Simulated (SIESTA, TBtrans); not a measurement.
# 1 layer of Al in Ir(111), on the host's in-plane sites: electron transport, first of a series, part 2 of 3

Aim: the trend of the conductance over a series that starts from 1 layer of Al in Ir(111), on the host's in-plane sites. The current runs along the third cell vector; the first and last atoms are layers of the leads.

SIESTA 5.4.2 and TBtrans 5.4.2; PBE, numerical atomic orbitals (DZP), PseudoDojo norm-conserving files converted to PSML; Green functions with half-infinite leads (the session's first sound run).

So far. Step 2 (One principal layer of the lead): SIESTA lists orbital radii in bohr. The longest on the lead's atoms, 5.96 bohr, is 3.15 Å, so two such orbitals overlap up to 6.31 Å; the nearest atoms of layers two apart are 9.08 Å apart. The projectors of the pseudopotentials let the Hamiltonian reach a little farther than the overlap. Step 3 (The junction at zero bias, 15 atoms, case layers 1): This run is periodic; the leads' self-energies come in only at the next step.

**4. Transmission at zero bias, 15 atoms, case layers 1**

This step: PBE, numerical atomic orbitals (DZP), PseudoDojo norm-conserving files converted to PSML; Hamiltonian of the periodic cell between leads' self-energies (TBtrans 5.4.2).

With the Hamiltonian fixed, the transmission follows on an energy grid along the real axis; no further self-consistency is needed.

Input file TBT.fdf:

```
TS.Voltage 0 eV
TBT.HS DEV.TSHS
%block TBT.k
  18 0 0 0.0
  0 18 0 0.0
  0 0 1 0.0
%endblock TBT.k
%block TBT.Contour.line
  from -1.02 eV to 1.02 eV
  delta 0.04 eV
  method mid-rule
%endblock TBT.Contour.line
TBT.T.Bulk true
TBT.DOS.Gf true
TBT.T.Eig 0
TBT.Elecs.Eta 0.0001 eV
%include DEV.fdf
```

On the command line:

```sh
$ OMP_NUM_THREADS=1 mpirun -n 4 tbtrans TBT.fdf > s0.tbt0.out
```

Log:

```text
[set-up: chosen lines alone; mixer, timer, moment and ruler lines and repeats of a warning are left out throughout]
                           *  WELCOME TO TBtrans  *
reinit: Reading from file TBT.fdf
reinit: System Label: DEV
tbt: Number of transport k-points = 164
tbt: Electronic temperature (reference)             =  300.0000 K
tbt: No applied bias
tbt:           >> Electrodes <<
tbt: >> Left
tbt:   Chemical shift                               =    0.000000 eV
tbt:   Electronic temperature                       =  300.000000 K
tbt:   Electrode self-energy imaginary Eta          =  0.1000E-03 eV
tbt: >> Right
tbt:   Chemical shift                               =    0.000000 eV
tbt:   Electronic temperature                       =  300.000000 K
tbt:   Electrode self-energy imaginary Eta          =  0.1000E-03 eV
ts:              >> TBtrans contour <<
 Left principal cell is perfect!
 Right principal cell is perfect!
Region (9): [A]-device
  [ 4 -- 12 ]
  [ 1 -- 3 ]
  [ 4 -- 5 ]
  [ 13 -- 15 ]
  [ 11 -- 12 ]
Region (4): [TRI] device region
tbt: [memory] sum of electrode and sparse: 8.426 MB
tbt: Estimated file size of DEV.TBT.nc: 9.008 MB
[...]
Currents (ensure entire Fermi function window):
Left -> Right, V [V] / I [A]:  0.00000     V /  0.00000     A
Left -> Right, V [V] / P [W]:  0.00000     V /  0.00000     W
```

Run time: 56 s. Hardware: 4 MPI ranks of Arm Neoverse V1, shared host; peak memory 0.23 GiB.

This step gave:

```
transmission at the Fermi level : 0.4214
open channels of the lead       : 1.690
conductance                     : 0.4258 G₀
conductance per area            : 5.09e14 S/m²
thermopower                     : -5.922 μV/K
```

One spin. Transmission against energy, zero at the Fermi level:

```csv
energy (eV),transmission
-1.000,0.508
-0.880,0.481
-0.760,0.481
-0.640,0.449
-0.520,0.458
-0.400,0.411
-0.280,0.429
-0.200,0.461
-0.160,0.414
-0.040,0.409
0.000,0.421
0.040,0.440
0.160,0.520
0.280,0.552
0.400,0.590
0.520,0.634
0.640,0.715
0.760,0.720
0.880,0.785
1.000,0.795
```

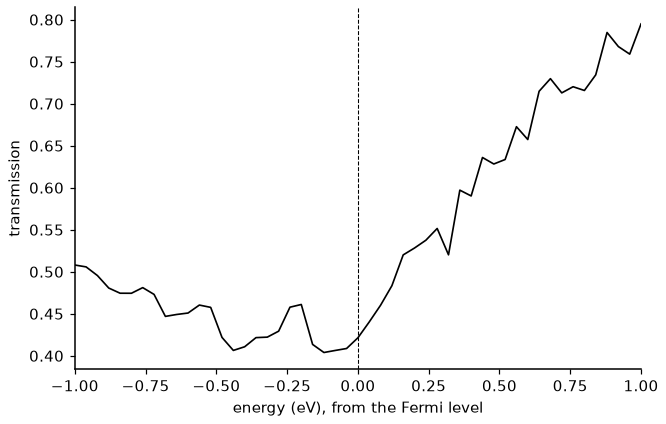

Transmission, plotted against energy.

At the mean Fermi level; k in fractions of b1, b2. Transmission by k, the first 40 of 164 rows:

```csv
k1,k2,weight,t
-0.4444,-1.69e-17,0.006173,0.1466
-0.3889,-3.51e-17,0.006173,0.001879
-0.3333,6.09e-18,0.006173,0.8571
-0.2778,7.66e-18,0.006173,0.8753
-0.2222,-8.43e-18,0.006173,0.8762
-0.1667,3.04e-18,0.006173,0.8213
-0.1111,-4.21e-18,0.006173,0.6227
-0.05556,-2.11e-18,0.006173,0.1573
0,0,0.003086,9.20e-4
0.5,3.82e-17,0.003086,0.0233
-0.4444,0.05556,0.006173,0.1751
-0.3889,0.05556,0.006173,0.006211
-0.3333,0.05556,0.006173,0.9356
-0.2778,0.05556,0.006173,0.5508
-0.2222,0.05556,0.006173,0.861
-0.1667,0.05556,0.006173,0.8438
-0.1111,0.05556,0.006173,0.7511
-0.05556,0.05556,0.006173,0.5089
0,0.05556,0.006173,0.1572
0.05556,0.05556,0.006173,0.1573
0.1111,0.05556,0.006173,0.5089
0.1667,0.05556,0.006173,0.7511
0.2222,0.05556,0.006173,0.8438
0.2778,0.05556,0.006173,0.861
0.3333,0.05556,0.006173,0.5506
0.3889,0.05556,0.006173,0.9356
0.4444,0.05556,0.006173,0.006213
0.5,0.05556,0.006173,0.1751
-0.4444,0.1111,0.006173,0.03828
-0.3889,0.1111,0.006173,0.1054
-0.3333,0.1111,0.006173,0.6686
-0.2778,0.1111,0.006173,0.6895
-0.2222,0.1111,0.006173,0.1574
-0.1667,0.1111,0.006173,0.8267
-0.1111,0.1111,0.006173,0.8072
-0.05556,0.1111,0.006173,0.7511
0,0.1111,0.006173,0.6227
0.05556,0.1111,0.006173,0.5089
0.1111,0.1111,0.006173,0.6227
0.1667,0.1111,0.006173,0.7511
```

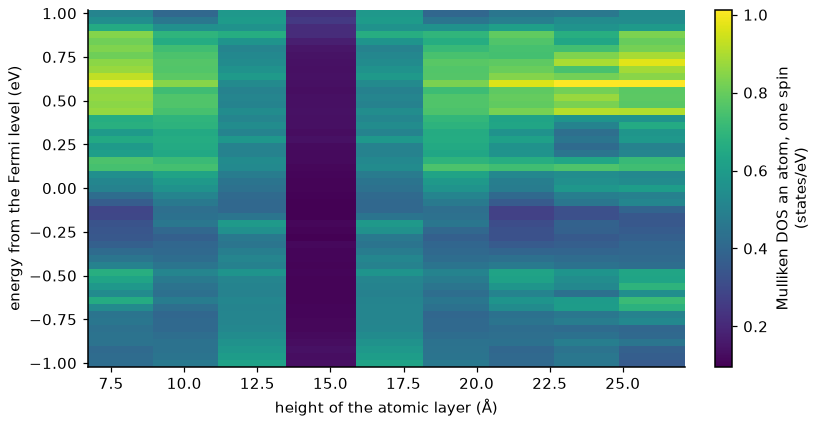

Mulliken DOS an atom, one spin over height of the atomic layer and energy from the Fermi level.

One spin. Table of open channels of the lead by energy, zero at the Fermi level:

```csv
energy (eV),open channels of the lead
-1.000,1.54
-0.800,1.50
-0.600,1.63
-0.400,1.56
-0.200,1.45
0.000,1.69
0.200,1.78
0.400,1.86
0.600,1.97
0.800,1.75
1.000,1.16
```

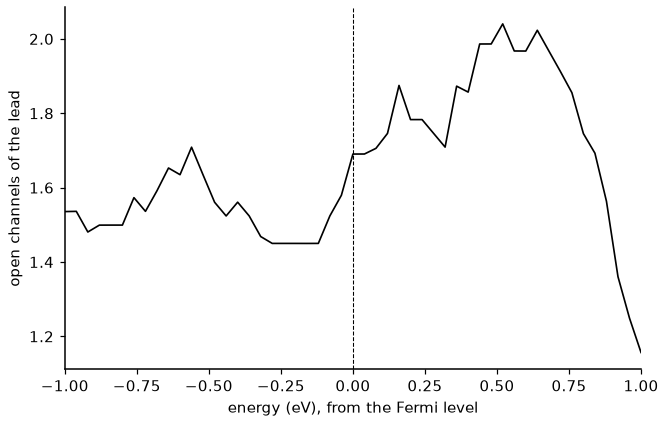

Open channels of the lead against energy.

One spin; device region. Table of density of states, device by energy, zero at the Fermi level; read off at these points:

```csv
energy (eV),"density of states, device (states/eV)"
-1.000,3.97
-0.840,3.76
-0.680,4.34
-0.520,4.51
-0.400,3.69
-0.240,3.42
-0.080,3.54
0.000,4.28
0.080,4.46
0.120,5.63
0.240,4.49
0.280,4.92
0.400,4.99
0.440,6.23
0.520,6.00
0.600,7.01
0.680,6.09
0.840,5.66
0.880,6.06
1.000,4.16
```

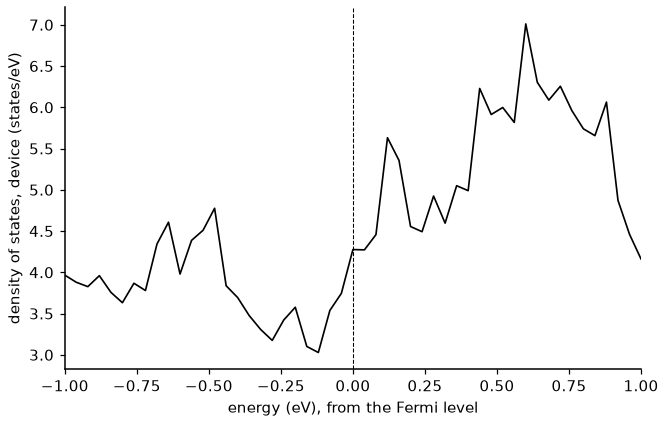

Density of states, device, plotted against energy.

The conductance is 0.426 G0. By hand: With G0 = 2e²/h = 77.48 µS, G = 0.426 × 77.48 µS = 33.0 µS, a resistance of 30.3 kΩ a cell. Mott's formula S = −(π²k²T/3e) d ln T/dE has the factor 7.33 µV/K × eV at 300 K; T(−0.05 eV) = 0.4081 and T(+0.05 eV) = 0.4453 give a slope of 0.871 per eV and S ≈ -6.38 µV/K, against -5.92 from the full integral. Per area that is a resistance of 0.00197 Ω µm², or 1.46 fΩ m² once the contact resistance of the lead's 1.650 channels (thermal mean) is taken off.

**5. Self-consistent junction, 0 V, 15 atoms, case layers 2**

This step: PBE, numerical atomic orbitals (DZP), PseudoDojo norm-conserving files converted to PSML; periodic run of the junction (SIESTA 5.4.2).

System of this step: 2 layers of Al in Ir(111), on the host's in-plane sites. The cell holds 15 atoms: 13 Ir and 2 Al. Cell: a = 2.737 Å, b = 2.737 Å, c = 34.130 Å, α = 90.0°, β = 90.0°, γ = 60.0°. Regions: left electrode layer, 3 atoms (3 Ir); scattering region, 9 atoms (7 Ir and 2 Al); right electrode layer, 3 atoms (3 Ir). The structure's axis is c.

Changed here: layers 2.

Input file DEV.fdf:

```
SystemLabel DEV
NumberOfAtoms 15
NumberOfSpecies 2
%block ChemicalSpeciesLabel
  1 77 Ir
  2 13 Al
%endblock ChemicalSpeciesLabel
LatticeConstant 1.0 Ang
%block LatticeVectors
  2.736503 0.000000 0.000000
  1.368252 2.369881 0.000000
  0.000000 0.000000 34.130328
%endblock LatticeVectors
AtomicCoordinatesFormat Ang
%block AtomicCoordinatesAndAtomicSpecies
  0.000000 0.000000 1.117173 1
  1.368252 0.789960 3.351518 1
  2.736503 1.579921 5.585864 1
  0.000000 0.000000 7.820209 1
  1.368252 0.789960 10.054555 1
  2.736503 1.579921 12.288900 1
  0.000000 0.000000 14.677032 2
  1.368252 0.789960 17.218950 2
  2.736503 1.579921 19.607082 1
  0.000000 0.000000 21.841428 1
  1.368252 0.789960 24.075773 1
  2.736503 1.579921 26.310119 1
  0.000000 0.000000 28.544464 1
  1.368252 0.789960 30.778810 1
  2.736503 1.579921 33.013155 1
%endblock AtomicCoordinatesAndAtomicSpecies
XC.Functional GGA
XC.Authors PBE
PAO.BasisSize DZP
PAO.EnergyShift 0.01 Ry
PAO.SplitNorm 0.15
Mesh.Cutoff 300 Ry
ElectronicTemperature 300 K
Spin non-polarized
MaxSCFIterations 200
SCF.MustConverge true
SCF.DM.Tolerance 0.0001
SCF.H.Tolerance 0.001 eV
SCF.Mixer.Method Pulay
SCF.Mixer.Weight 0.05
SCF.Mixer.History 10
WriteMullikenPop 1
%block kgrid.MonkhorstPack
  10 0 0 0.0
  0 10 0 0.0
  0 0 2 0.0
%endblock kgrid.MonkhorstPack
%block TS.Elecs
  Left
  Right
%endblock TS.Elecs
%block TS.Elec.Left
  HS ELEC.TSHS
  DM-init bulk
  chemical-potential Left
  semi-inf-direction -A3
  electrode-position 1
  bulk true
  Eta 0.0001 eV
  Out-of-core true
  tbt.Out-of-core false
%endblock TS.Elec.Left
%block TS.Elec.Right
  HS ELEC.TSHS
  DM-init bulk
  chemical-potential Right
  semi-inf-direction +A3
  electrode-position end -1
  bulk true
  Eta 0.0001 eV
  Out-of-core true
  tbt.Out-of-core false
%endblock TS.Elec.Right
%block TS.ChemPots
  Left
  Right
%endblock TS.ChemPots
%block TS.ChemPot.Left
  mu V/2
  contour.eq
    begin
      C-Left
      T-Left
    end
%endblock TS.ChemPot.Left
%block TS.Contour.C-Left
  part circle
  from -120.0 eV + V/2 to -10 kT + V/2
  points 40
  method g-legendre
%endblock TS.Contour.C-Left
%block TS.Contour.T-Left
  part tail
  from prev to inf
  points 10
  method g-fermi
%endblock TS.Contour.T-Left
%block TS.ChemPot.Right
  mu -V/2
  contour.eq
    begin
      C-Right
      T-Right
    end
%endblock TS.ChemPot.Right
%block TS.Contour.C-Right
  part circle
  from -120.0 eV - V/2 to -10 kT - V/2
  points 40
  method g-legendre
%endblock TS.Contour.C-Right
%block TS.Contour.T-Right
  part tail
  from prev to inf
  points 10
  method g-fermi
%endblock TS.Contour.T-Right
TS.Elecs.Neglect.Principal true
TS.Contours.Eq.Pole 2.5 eV
%block TS.Contours.nEq
  neq
%endblock TS.Contours.nEq
%block TS.Contour.nEq.neq
  part line
  from -|V|/2 - 5 kT to |V|/2 + 5 kT
  delta 0.02 eV
  method mid-rule
%endblock TS.Contour.nEq.neq
Diag.ParallelOverK true
SaveElectrostaticPotential true
DM.UseSaveDM true
SolutionMethod diagon
TS.HS.Save true
```

On the command line:

```sh
$ OMP_NUM_THREADS=1 mpirun -n 4 siesta DEV.fdf > s1.scf0.out
```

Log:

```text
[...]
initatomlists: Number of atoms, orbitals, and projectors:     15   273   452
siesta: k-grid: Number of k-points = 116
Attempting to read DM from file... Failed...
InitMesh: MESH = 30 x 30 x 360 = 324000
[...]
iscf     Eharris(eV)        E_KS(eV)     FreeEng(eV)     dDmax    Ef(eV) dHmax(eV)
[...]
scf:   30   -40848.412833   -40848.412835   -40848.435632  0.000053 -1.854867  0.003409
   scf:   31   -40848.412830   -40848.412833   -40848.435632  0.000088 -1.854971  0.001735
   scf:   32   -40848.412833   -40848.412833   -40848.435632  0.000031 -1.855034  0.001283
   scf:   33   -40848.412832   -40848.412832   -40848.435632  0.000023 -1.855072  0.000722
[...]
SCF Convergence by DM+H criterion
max |DM_out - DM_in|         :     0.0000230094
max |H_out - H_in|      (eV) :     0.0007221016
SCF cycle converged after 33 iterations
siesta:         Total =  -40848.412832
siesta:         Fermi =      -1.855072
Job completed
```

Run time: 2.1 min. Hardware: 4 MPI ranks; peak memory 1.1 GiB.

Counted from each run's Fermi level, the end layer's on-site energies lie 0.017 eV from those of the bulk electrode, a small step on average. The largest force on an atom between the electrode layers is 1.4 eV/Å, so this geometry lies well off its minimum at this level.

**6. T(E) at 0 V, 15 atoms, case layers 2**

This step: PBE, numerical atomic orbitals (DZP), PseudoDojo norm-conserving files converted to PSML; Hamiltonian of the periodic cell between leads' self-energies (TBtrans 5.4.2).

TBT.fdf is that of step 4.

On the command line:

```sh
$ OMP_NUM_THREADS=1 mpirun -n 4 tbtrans TBT.fdf > s1.tbt0.out
```

Log:

```text
[set-up: chosen lines alone; mixer, timer, moment and ruler lines and repeats of a warning are left out throughout]
                           *  WELCOME TO TBtrans  *
reinit: Reading from file TBT.fdf
reinit: System Label: DEV
tbt: Number of transport k-points = 164
tbt: Electronic temperature (reference)             =  300.0000 K
tbt: No applied bias
tbt:           >> Electrodes <<
tbt: >> Left
tbt:   Chemical shift                               =    0.000000 eV
tbt:   Electronic temperature                       =  300.000000 K
[...]
tbt:   Electronic temperature                       =  300.000000 K
tbt:   Electrode self-energy imaginary Eta          =  0.1000E-03 eV
ts:              >> TBtrans contour <<
 Left principal cell is perfect!
 Right principal cell is perfect!
Region (9): [A]-device
  [ 4 -- 12 ]
  [ 1 -- 3 ]
  [ 4 -- 5 ]
  [ 13 -- 15 ]
  [ 11 -- 12 ]
Region (4): [TRI] device region
tbt: [memory] sum of electrode and sparse: 8.616 MB
tbt: Estimated file size of DEV.TBT.nc: 8.817 MB
[...]
Currents (ensure entire Fermi function window):
Left -> Right, V [V] / I [A]:  0.00000     V /  0.00000     A
Left -> Right, V [V] / P [W]:  0.00000     V /  0.00000     W
```

Run time: 61 s. Hardware: 4 MPI ranks; peak memory 0.21 GiB.

One spin. Table of transmission by energy, zero at the Fermi level:

```csv
energy (eV),transmission
-1.000,0.513
-0.840,0.555
-0.800,0.558
-0.680,0.533
-0.520,0.637
-0.400,0.630
-0.240,0.709
-0.080,0.652
0.000,0.704
0.080,0.712
0.240,0.745
0.400,0.817
0.440,0.822
0.520,0.779
0.680,0.782
0.840,0.759
0.880,0.792
1.000,0.658
```

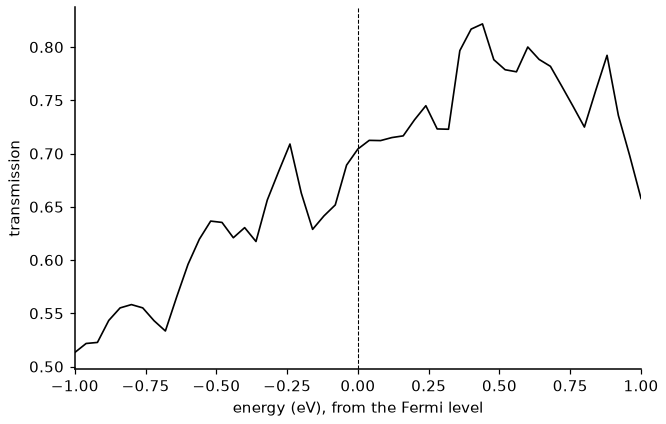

Transmission, plotted against energy.

The conductance is 0.698 G0, 1.6 times that of the case layers 1. Per area that is a resistance of 0.00120 Ω µm², or 0.692 fΩ m² once the contact resistance of the lead's 1.650 channels (thermal mean) is taken off.

**7. Self-consistent junction, 0 V, 15 atoms, case layers 3**

This step: PBE, numerical atomic orbitals (DZP), PseudoDojo norm-conserving files converted to PSML; periodic run of the junction (SIESTA 5.4.2).

System of this step: 3 layers of Al in Ir(111), on the host's in-plane sites. The cell holds 15 atoms: 12 Ir and 3 Al. Cell: a = 2.737 Å, b = 2.737 Å, c = 34.438 Å, α = 90.0°, β = 90.0°, γ = 60.0°. Regions: left electrode layer, 3 atoms (3 Ir); scattering region, 9 atoms (6 Ir and 3 Al); right electrode layer, 3 atoms (3 Ir). The structure's axis is c.

Changed here: layers 3.

Edit DEV.fdf of step 5 so:

```diff
@@ -11,3 +11,3 @@
   1.368252 2.369881 0.000000
-  0.000000 0.000000 34.130328
+  0.000000 0.000000 34.437901
 %endblock LatticeVectors
@@ -23,9 +23,9 @@
   1.368252 0.789960 17.218950 2
-  2.736503 1.579921 19.607082 1
-  0.000000 0.000000 21.841428 1
-  1.368252 0.789960 24.075773 1
-  2.736503 1.579921 26.310119 1
-  0.000000 0.000000 28.544464 1
-  1.368252 0.789960 30.778810 1
-  2.736503 1.579921 33.013155 1
+  2.736503 1.579921 19.760868 2
+  0.000000 0.000000 22.149000 1
+  1.368252 0.789960 24.383346 1
+  2.736503 1.579921 26.617691 1
+  0.000000 0.000000 28.852037 1
+  1.368252 0.789960 31.086382 1
+  2.736503 1.579921 33.320728 1
 %endblock AtomicCoordinatesAndAtomicSpecies
```

On the command line:

```sh
$ OMP_NUM_THREADS=1 mpirun -n 4 siesta DEV.fdf > s2.scf0.out
```

Log:

```text
[...]
initatomlists: Number of atoms, orbitals, and projectors:     15   267   438
siesta: k-grid: Number of k-points = 116
Attempting to read DM from file... Failed...
InitMesh: MESH = 30 x 30 x 360 = 324000
[...]
iscf     Eharris(eV)        E_KS(eV)     FreeEng(eV)     dDmax    Ef(eV) dHmax(eV)
[...]
scf:   30   -37778.931340   -37778.931343   -37778.961237  0.000123 -2.094122  0.002281
   scf:   31   -37778.931342   -37778.931343   -37778.961237  0.000041 -2.094189  0.002528
   scf:   32   -37778.931342   -37778.931342   -37778.961237  0.000025 -2.094212  0.001181
   scf:   33   -37778.931337   -37778.931340   -37778.961237  0.000064 -2.094282  0.000969
[...]
SCF Convergence by DM+H criterion
max |DM_out - DM_in|         :     0.0000636748
max |H_out - H_in|      (eV) :     0.0009691238
SCF cycle converged after 33 iterations
siesta:         Total =  -37778.931340
siesta:         Fermi =      -2.094282
Job completed
```

Wall time 2.1 min (4 MPI ranks); peak memory 1.1 GiB.

Counted from each run's Fermi level, the end layer's on-site energies lie 0.017 eV from those of the bulk electrode, a small step on average. The largest force on an atom between the electrode layers is 1.5 eV/Å, so this geometry lies well off its minimum at this level.

**8. Transmission at zero bias, 15 atoms, case layers 3**

This step: PBE, numerical atomic orbitals (DZP), PseudoDojo norm-conserving files converted to PSML; Hamiltonian of the periodic cell between leads' self-energies (TBtrans 5.4.2).

TBT.fdf is that of step 6.

On the command line:

```sh
$ OMP_NUM_THREADS=1 mpirun -n 4 tbtrans TBT.fdf > s2.tbt0.out
```

Log:

```text
[set-up: chosen lines alone; mixer, timer, moment and ruler lines and repeats of a warning are left out throughout]
                           *  WELCOME TO TBtrans  *
reinit: Reading from file TBT.fdf
reinit: System Label: DEV
tbt: Number of transport k-points = 164
tbt: Electronic temperature (reference)             =  300.0000 K
tbt: No applied bias
tbt:           >> Electrodes <<
tbt: >> Left
tbt:   Chemical shift                               =    0.000000 eV
tbt:   Electronic temperature                       =  300.000000 K
[...]
tbt:   Electronic temperature                       =  300.000000 K
tbt:   Electrode self-energy imaginary Eta          =  0.1000E-03 eV
ts:              >> TBtrans contour <<
 Left principal cell is perfect!
 Right principal cell is perfect!
Region (9): [A]-device
  [ 4 -- 12 ]
  [ 1 -- 3 ]
  [ 4 -- 5 ]
  [ 13 -- 15 ]
  [ 11 -- 12 ]
Region (4): [TRI] device region
tbt: [memory] sum of electrode and sparse: 8.683 MB
tbt: Estimated file size of DEV.TBT.nc: 8.625 MB
[...]
Currents (ensure entire Fermi function window):
Left -> Right, V [V] / I [A]:  0.00000     V /  0.00000     A
Left -> Right, V [V] / P [W]:  0.00000     V /  0.00000     W
```

It took 59 s on 4 MPI ranks; peak memory 0.22 GiB.

One spin. The transmission by energy, zero at the Fermi level:

```csv
energy (eV),transmission
-1.000,0.496
-0.920,0.555
-0.800,0.611
-0.720,0.534
-0.600,0.565
-0.560,0.573
-0.520,0.557
-0.400,0.488
-0.320,0.515
-0.280,0.536
-0.200,0.498
-0.120,0.552
0.000,0.542
0.120,0.559
0.200,0.623
0.240,0.627
0.320,0.580
0.400,0.669
0.480,0.701
0.600,0.750
0.640,0.767
0.720,0.723
0.800,0.623
0.880,0.589
1.000,0.555
```

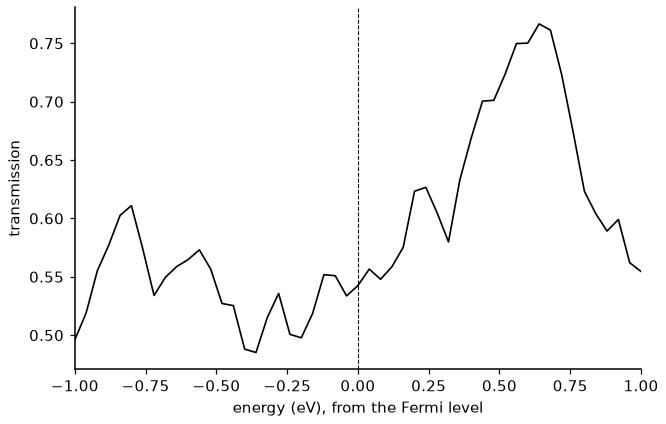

Transmission, plotted against energy.

The conductance is 0.545 G0, 28 % over that of the case layers 1. Per area that is a resistance of 0.00154 Ω µm², or 1.03 fΩ m² once the contact resistance of the lead's 1.650 channels (thermal mean) is taken off.

**9. The junction at zero bias, 18 atoms, case layers 4**

This step: PBE, numerical atomic orbitals (DZP), PseudoDojo norm-conserving files converted to PSML; periodic run of the junction (SIESTA 5.4.2).

System of this step: 4 layers of Al in Ir(111), on the host's in-plane sites. The cell holds 18 atoms: 14 Ir and 4 Al. Cell: a = 2.737 Å, b = 2.737 Å, c = 41.449 Å, α = 90.0°, β = 90.0°, γ = 60.0°. Regions: left electrode layer, 3 atoms (3 Ir); scattering region, 12 atoms (8 Ir and 4 Al); right electrode layer, 3 atoms (3 Ir). The structure's axis is c.

Changed here: layers 4.

Edit DEV.fdf of step 7 so:

```diff
@@ -1,3 +1,3 @@
 SystemLabel DEV
-NumberOfAtoms 15
+NumberOfAtoms 18
 NumberOfSpecies 2
@@ -11,3 +11,3 @@
   1.368252 2.369881 0.000000
-  0.000000 0.000000 34.437901
+  0.000000 0.000000 41.448510
 %endblock LatticeVectors
@@ -24,8 +24,11 @@
   2.736503 1.579921 19.760868 2
-  0.000000 0.000000 22.149000 1
-  1.368252 0.789960 24.383346 1
-  2.736503 1.579921 26.617691 1
-  0.000000 0.000000 28.852037 1
-  1.368252 0.789960 31.086382 1
-  2.736503 1.579921 33.320728 1
+  0.000000 0.000000 22.302786 2
+  1.368252 0.789960 24.690918 1
+  2.736503 1.579921 26.925264 1
+  0.000000 0.000000 29.159609 1
+  1.368252 0.789960 31.393955 1
+  2.736503 1.579921 33.628300 1
+  0.000000 0.000000 35.862646 1
+  1.368252 0.789960 38.096991 1
+  2.736503 1.579921 40.331337 1
 %endblock AtomicCoordinatesAndAtomicSpecies
```

On the command line:

```sh
$ OMP_NUM_THREADS=1 mpirun -n 4 siesta DEV.fdf > s3.scf0.out
```

Log:

```text
[...]
initatomlists: Number of atoms, orbitals, and projectors:     18   318   520
siesta: k-grid: Number of k-points = 116
Attempting to read DM from file... Failed...
InitMesh: MESH = 30 x 30 x 432 = 388800
[...]
iscf     Eharris(eV)        E_KS(eV)     FreeEng(eV)     dDmax    Ef(eV) dHmax(eV)
[...]
scf:   37   -44106.718107   -44106.718107   -44106.750635  0.000057 -2.169821  0.001323
   scf:   38   -44106.718105   -44106.718106   -44106.750635  0.000026 -2.169845  0.001279
   scf:   39   -44106.718107   -44106.718107   -44106.750635  0.000016 -2.169863  0.001046
   scf:   40   -44106.718108   -44106.718107   -44106.750635  0.000023 -2.169902  0.000937
[...]
SCF Convergence by DM+H criterion
max |DM_out - DM_in|         :     0.0000227623
max |H_out - H_in|      (eV) :     0.0009374541
SCF cycle converged after 40 iterations
siesta:         Total =  -44106.718107
siesta:         Fermi =      -2.169902
Job completed
```

The job ended after 3.8 min (4 MPI ranks; peak memory 1.2 GiB).

Counted from each run's Fermi level, the end layer's on-site energies lie 0.011 eV from those of the bulk electrode, a small step on average. The largest force on an atom between the electrode layers is 1.5 eV/Å, so this geometry lies well off its minimum at this level.

(Part 2 of 3 ends here.)

[Logs are printed without paths, hosts, clocks, repeated set-up lines and the standing remarks that a program may print on its own settings, such as how far it seeks lower states.]

[Hosts, paths, dates, database ids (printed as entryN), source tags and the programs' standing remarks are cut or masked in the printed files.]

[The hand estimate by Mott's formula is printed only where it lies within 25 % of the full integral.]
